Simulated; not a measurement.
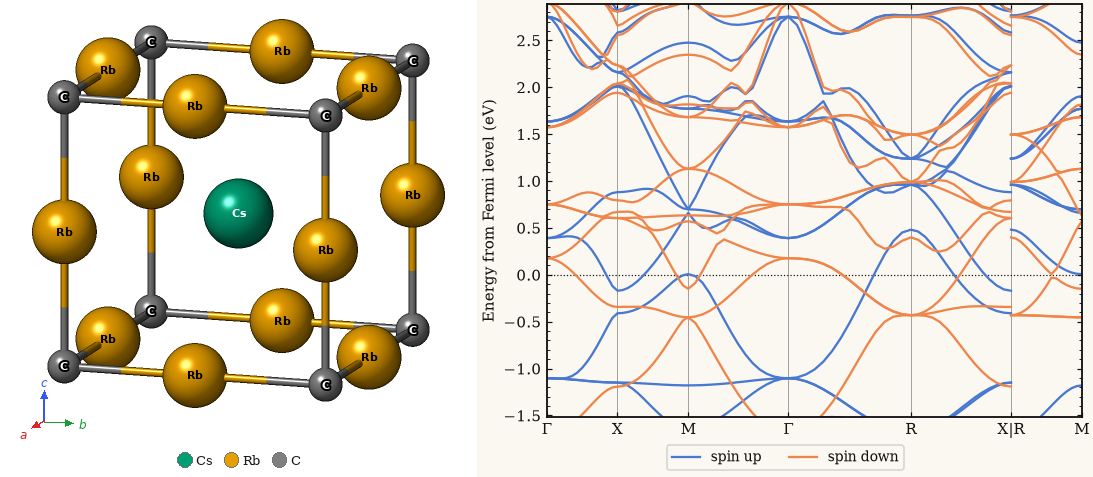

Band structure, beside the structure. Energies are counted from the Fermi level.

Calculation on CsRb$_{3}$C, space group Pm-3m, 5 atoms in the cell.

Level of theory: DFT PBE, scalar-relativistic, plane waves, PAW, spin-polarised, 6×6×6 k mesh, Gaussian smearing of 0.1 eV.

Metal, semiconductor or insulator?

Answer. A metal: bands cross the Fermi level along this path.

Which levels at R lie nearest to the Fermi level?

Answer. At R the nearest levels lie 0.43 eV below and 0.40 eV above the Fermi level.

The structure is an invented one, so it need not be a known or stable phase.

Timing: the run behind this (3 SCF iterations) took 85 s of wall time on one thread of Intel Xeon Platinum 8488C (Sapphire Rapids). Shared host; development build.
